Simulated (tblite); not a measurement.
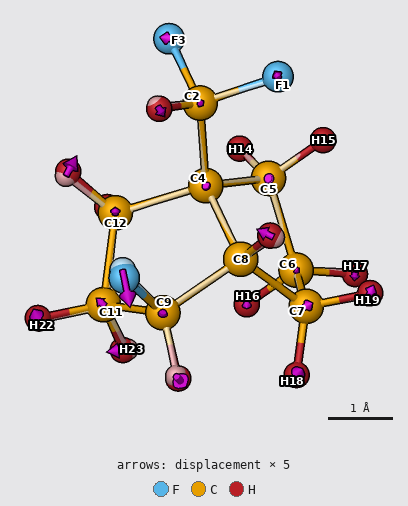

A relaxation of C9H13F3. The starting structure is drawn faded, the final one solid; purple arrows show the displacements, magnified 5 times. The two geometries are superimposed by the best rigid fit.

A ball-and-stick model, seen at a tilt.

Level of theory: tblite 0.8.0, GFN2-xTB geometry optimisation, gas phase. 

Q: Which element moves most?

A: Fluorine: up to 0.14 Å, against 0.09 Å for hydrogen.

Q: Describe the change and its energy.

A: An F atom moves most after the best rigid fit: 0.14 Å. Largest moves by element: F 0.14 Å, H 0.09 Å, C 0.04 Å. Near-neighbour distances that change, for instance: C–F 1.374 → 1.357 Å, C–F 1.372 → 1.386 Å, C–F 1.345 → 1.358 Å, C–H 1.085 → 1.095 Å. Bond angles that change, for instance: F–C–H 107.8° → 105.5°, C–C–H 111.3° → 113.4°. The energy falls by 1.76 kcal/mol in 42 geometry steps. The run took 0.35 s on 2 threads of Intel(R) Xeon(R) Platinum 8488C, on a shared host.
